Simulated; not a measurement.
# MnSb (zincblende): the equilibrium volume, part 2 of 2

At what volume is MnSb (zincblende) free of pressure? The start comes from a prototype table, not from a measured structure.

DFT r²SCAN, scalar-relativistic, plane waves, PAW (the target; the first runs use scalar-relativistic PBE). Earlier steps stand in the parts before.

## (9) Next volume: 29.663 Å³/atom

input.yaml reads:

```yaml
crystal:
  lattice:
    - [0.0, 3.0955458937, 3.0955458937]
    - [3.0955458937, 0.0, 3.0955458937]
    - [3.0955458937, 3.0955458937, 0.0]
  atoms:
    - { symbol: Mn, position: [0.0, 0.0, 0.0], spin: 4.52 }
    - { symbol: Sb, position: [0.25, 0.25, 0.25] }
basis:
  ecutwfc: 500
  ecutrho_ratio: 4
kpoints:
  mp_grid: { grid: [10, 10, 10] }
hamiltonian:
  xc: r2scan
scf:
  occupations: { method: gaussian, width: 0.05 }
output:
  forces: true
  stress: true
  eigenvalues: true
  populations: true
magnetization:
  spin_polarized: true
```

Launch:

```
dft run input.yaml --threads 2 --pin off --max-ram 2662MiB --backend cpu --events-out ev --progress --plain --runs-dir out
```

Output, cut to the lines that bear on the results:

```text
Warning: RAYON_NUM_THREADS=2 ignored (pool sized by the plan → 2); use --threads N
[...]
Pseudopotentials: kind: paw
Pseudopotential: Mn, paw, valence charge 15, recommended cutoff 500 eV (meta_gga), Mn.paw
Pseudopotential: Sb, paw, valence charge 15, recommended cutoff 500 eV (meta_gga), Sb.paw
Functional definition: r2SCAN
[...]
Crystal: 2 atoms, lattice volume = 59.326 Å³
Basis set: ecut = 500 eV, 1459 PW (Γ), exchange–correlation on 128×128×128 points (64 copies of the dense FFT grid, shifted against one another)
Bands: 22, of which v1, the nominal top of the filled ones, is band 15 counted from 1 (14 counted from 0)
Symmetry: 24 space group operations
Space group: F-43m (ITA 216), of the structure as read, at distance tolerance 3.9e-5 Å
Magnetic group: BNS 216.74 (UNI 1576), of the structure as read, at distance tolerance 3.9e-5 Å
k-points: 47 of 1000 (time reversal used)
[...]
Absolute magnetization: 4.8414 μB (∫|ρ↑−ρ↓|, with the PAW one-centre terms)
Spin contamination: 0.3734 ħ² per cell (⟨S²⟩ above its minimum at these occupations)
Per-site moments (μB) at R_I (Å): [(4.1118114540836554, 1.1058388202914815), (-0.23346162996040792, 1.1058388202914815)]
Free energy (F): -10402.950827 eV
[...]
E sigma→0 (E₀):  -10402.950234 eV
Entropy (-TS):   -0.001186 eV (-0.593 meV/atom)
Fermi energy:    7.215157 eV
[...]
--- Forces (eV/Å), atoms counted from 1 ---
  atom   1  Mn     0.00000000    -0.00000000     0.00000000
  atom   2  Sb    -0.00000000    -0.00000000     0.00000000
[...]
--- Stress (GPa, compression-positive) ---
        0.210493      -0.000000       0.000000
        0.000000       0.210493      -0.000000
       -0.000000      -0.000000       0.210493
  P = ⅓ Tr σ = 0.2105 GPa (2.105 kbar)
--- Band table (eV; the first three rows and the last of 94) ---
[... band rows left out ...]
[...]
--- Löwdin populations: 2 sites ---
  site symbol       q [e]    m [muB]
     0     Mn     14.0857     4.4188
     1     Sb     15.7787    -0.4833
  spilling = 0.004522 (of n_electrons = 30.000000)
```

It took 20 s on 2 threads of Arm Neoverse V2, shared host; peak memory 0.58 GiB.

Result: volume 29.663 Å³/atom, pressure 0.21 GPa, no gap, spin moments in the atoms' spheres Mn 4.11; Sb -0.23 μB.

## (10) Next volume: 29.799 Å³/atom

input.yaml, as its differences from that of step 9:

```diff
@@ -2,5 +2,5 @@
   lattice:
-    - [0.0, 3.0955458937, 3.0955458937]
-    - [3.0955458937, 0.0, 3.0955458937]
-    - [3.0955458937, 3.0955458937, 0.0]
+    - [0.0, 3.1002856324, 3.1002856324]
+    - [3.1002856324, 0.0, 3.1002856324]
+    - [3.1002856324, 3.1002856324, 0.0]
   atoms:
```

Launch:

```
dft run input.yaml --threads 2 --pin off --max-ram 2662MiB --backend cpu --events-out ev --progress --plain --runs-dir out
```

Output, cut to the lines that bear on the results:

```text
Warning: RAYON_NUM_THREADS=2 ignored (pool sized by the plan → 2); use --threads N
[...]
[... 4 set-up lines as earlier in the session ...]
[...]
Crystal: 2 atoms, lattice volume = 59.598 Å³
Basis set: ecut = 500 eV, 1459 PW (Γ), exchange–correlation on 128×128×128 points (64 copies of the dense FFT grid, shifted against one another)
Bands: 22, of which v1, the nominal top of the filled ones, is band 15 counted from 1 (14 counted from 0)
[... 2 set-up lines as earlier in the session ...]
Magnetic group: BNS 216.74 (UNI 1576), of the structure as read, at distance tolerance 3.9e-5 Å
k-points: 47 of 1000 (time reversal used)
[...]
Absolute magnetization: 4.8496 μB (∫|ρ↑−ρ↓|, with the PAW one-centre terms)
Spin contamination: 0.3767 ħ² per cell (⟨S²⟩ above its minimum at these occupations)
Per-site moments (μB) at R_I (Å): [(4.1180207934642326, 1.1075320231166004), (-0.23577978172302977, 1.1075320231166004)]
Free energy (F): -10402.951010 eV
[...]
E sigma→0 (E₀):  -10402.950414 eV
Entropy (-TS):   -0.001192 eV (-0.596 meV/atom)
Fermi energy:    7.158988 eV
[...]
--- Forces (eV/Å), atoms counted from 1 ---
  atom   1  Mn     0.00000000    -0.00000000     0.00000000
  atom   2  Sb    -0.00000000     0.00000000     0.00000000
[...]
--- Stress (GPa, compression-positive) ---
        0.000022       0.000000       0.000000
        0.000000       0.000022      -0.000000
        0.000000      -0.000000       0.000022
  P = ⅓ Tr σ = 0.0000 GPa (0.000 kbar)
--- Band table (eV; the first three rows and the last of 94) ---
[... band rows left out ...]
[...]
--- Löwdin populations: 2 sites ---
  site symbol       q [e]    m [muB]
     0     Mn     14.0842     4.4240
     1     Sb     15.7803    -0.4881
  spilling = 0.004518 (of n_electrons = 30.000000)
```

Run time: 20 s. Hardware: 2 threads of Arm Neoverse V2, shared host; peak memory 0.58 GiB.

Result: volume 29.799 Å³/atom, pressure 0.00 GPa, metallic, spin moments in the atoms' spheres Mn 4.12; Sb -0.24 μB.

## (11) The way to zero pressure

```tsv
step	level	mesh	relaxed	volume (Å³/atom)	pressure (GPa)
2	PBE	6×6×6	nothing	18.620	45.49
3	PBE	6×6×6	nothing	20.854	26.35
4	PBE	6×6×6	nothing	23.357	13.01
5	PBE	6×6×6	nothing	26.160	5.86
6	PBE	6×6×6	nothing	29.299	0.31
7	PBE	6×6×6	nothing	29.545	-0.08
8	r²SCAN	10×10×10	nothing	29.545	0.40
9	r²SCAN	10×10×10	nothing	29.663	0.21
10	r²SCAN	10×10×10	nothing	29.799	0.00
```

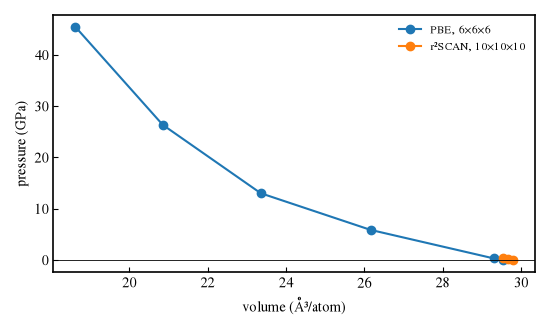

Pressure against volume, run by run.

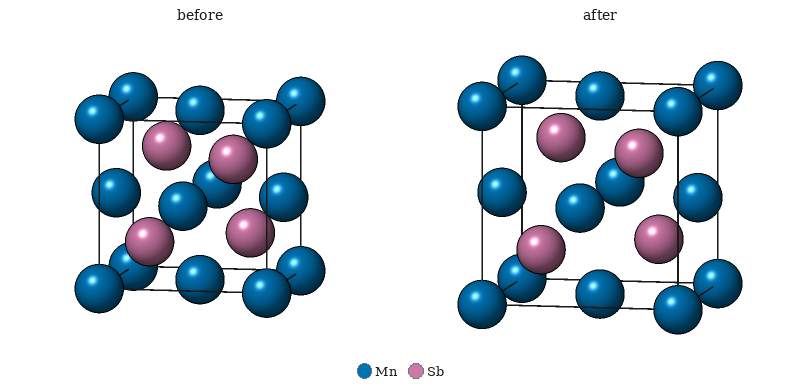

Before and after, drawn at the same scale. Drawn in the start's conventional cell.

How the cell compares, before and after:

| cell as typed | before | after | change |
| --- | --- | --- | --- |
| a (Å) | 3.748 | 4.384 | +17.0 % |
| b (Å) | 3.748 | 4.384 | +17.0 % |
| c (Å) | 3.748 | 4.384 | +17.0 % |
| volume (Å³/atom) | 18.620 | 29.799 | +60.0 % |
| shortest distance (Å) | 2.295 | 2.685 | +17.0 % |
| space group | F-43m | F-43m | same |

## (12) Results

This closing draws on all 2 parts. Changes of volume or cell count from the first structure of part 1.

| quantity | value |
| --- | --- |
| volume | 29.799 Å³/atom |
| pressure | 0.00 GPa |
| conventional cell | a = 6.201 Å, b = 6.201 Å, c = 6.201 Å, α = 90.00°, β = 90.00°, γ = 90.00° |
| gap on the mesh | none (metal) |
| spin moments in spheres | Mn 4.12; Sb -0.24 μB |

In words: From the first run shown, the volume went from 18.62 to 29.80 Å³/atom (+60.0 %) in 9 runs, where the pressure is zero within 0.01 GPa. r²SCAN puts the volume about 1 % above the PBE estimate, which also had a coarser mesh. The largest moment went from 2.36 to 4.12 μB on the way, so the electronic state changed with volume or level. Spin–orbit coupling is left out, though the cell holds Sb; it can open a gap where p bands cross.
